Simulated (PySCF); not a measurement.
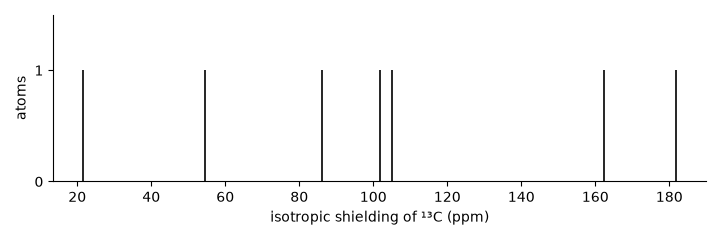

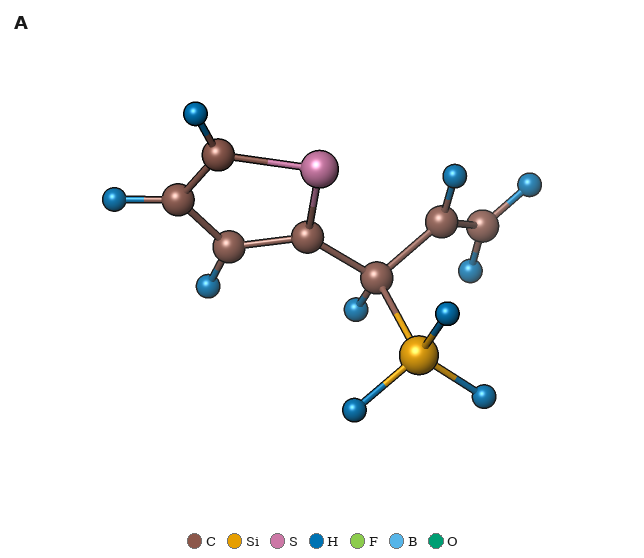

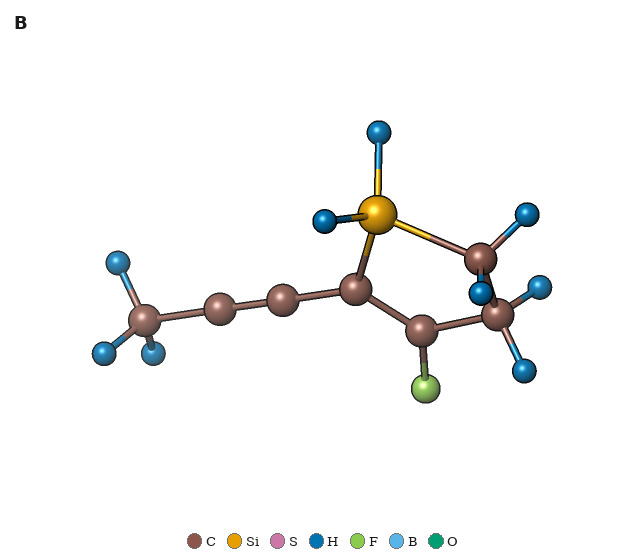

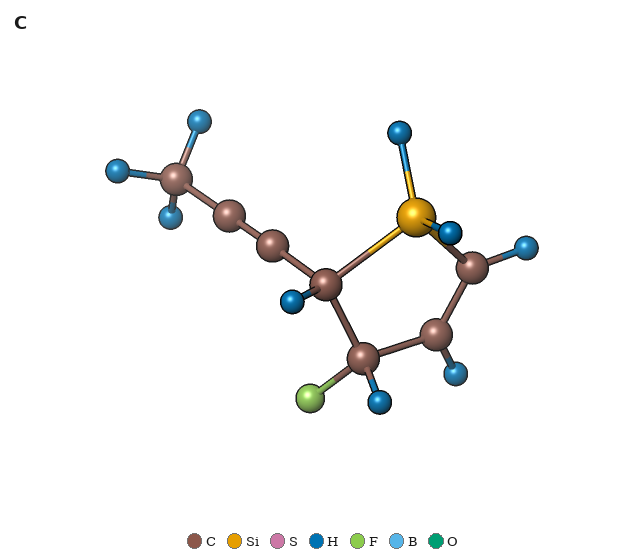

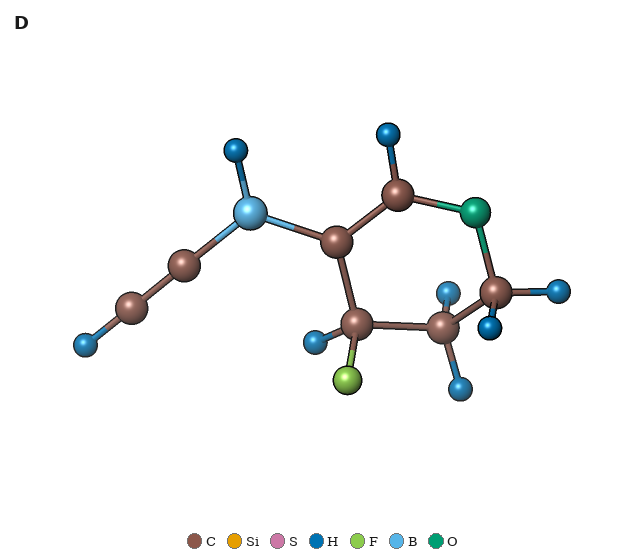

The sticks are computed shieldings of one of the molecules, for one fixed geometry (GFN2-xTB) with near-equal lines merged to their mean. Low shielding means a high chemical shift. Method: GIAO PBE0/pcSseg-1 NMR shielding, non-relativistic, gas phase (PySCF 2.14.0).

Question: Which molecule gives this pattern?

Answer: C, `CC#C[C@@H]1[SiH2]C=C[C@@H]1F`. Its 7 C atoms give lines at 21.5, 54.6, 86.1, 101.9, 105.1, 162.4, 181.9 ppm.

The geometry is semi-empirical. Around B, Si such bond lengths and angles can be off by a tenth of an ångström or more and by several degrees, and values that hang on the shape move with them.

Timing: 4 timed runs behind this (PBE0/pcSseg-1 NMR shielding; inputs of 18 to 19 atoms) took 70 to 92 s of wall time each, on one thread of Arm Neoverse N1. The hosts were shared with other jobs, which can slow a run.
